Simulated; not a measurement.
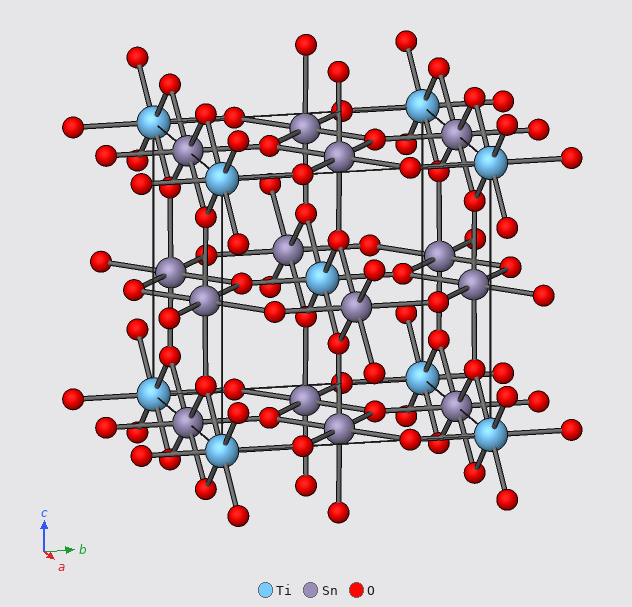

An orthographic ball-and-stick view of the structure, slightly off an axis. The frame is the conventional unit cell; atoms at its boundary are shown with their periodic copies. Some neighbours outside the box are added.

TiSn₃O₈, space group Immm (No. 71), a = 6.355 Å, b = 6.757 Å, c = 6.767 Å, α = 90.00°, β = 90.00°, γ = 90.00°. It goes back to a structure type filled with these elements by a generator (whether the compound takes this form wasn't checked). Earlier steps of the study may have refined or changed the cell and positions. It was the input of a calculation with the program.

This one geometry was computed with an electronic-structure code (DFT, plane waves, PAW) at three levels of theory: PBE+U (U_eff = 4.00 eV on Ti d), r2SCAN and PBE.

Which level gives the highest pressure at this volume, and what does that say about its equilibrium volume?

Answer. Highest: PBE+U (U_eff = 4.00 eV on Ti d) (0.6 GPa), which points to the largest equilibrium volume. Lowest, with the smallest volume: r2SCAN (-7.1 GPa). Levels within 0.5 GPa of each other can't be told apart.

How does the band gap change with the level of theory?

Answer. PBE: a gap of 1.72 eV, direct; PBE+U (U_eff = 4.00 eV on Ti d): a gap of 1.78 eV, direct; r2SCAN: a gap of 2.31 eV, direct.

Collect the results in a table.

Answer.
| level | cutoff (eV) | k-mesh of the run's cell | gap (eV) | pressure (GPa) |
| --- | --- | --- | --- | --- |
| PBE+U (U_eff = 4.00 eV on Ti d) | 420 | 6×6×6 | 1.78 | 0.6 |
| r2SCAN | 500 | 6×6×6 | 2.31 | -7.1 |
| PBE | 420 | 6×6×6 | 1.72 | 0.0 |

Gaps are taken on the k-mesh, the band path or extra points of each run.

Wall times with 12 atoms in the input: PBE single point, 39 s; PBE+U single point, 50 s; r2SCAN single point, 67 s. They ran on 4 threads of Arm Neoverse V2. Launch command: `dft run input.yaml --threads 4 --pin off --max-ram 8192MiB --backend cpu --events-out ev --progress --plain --runs-dir out`. This isn't a like-for-like benchmark. The hosts were shared, so the times are rough. The program was a development build.
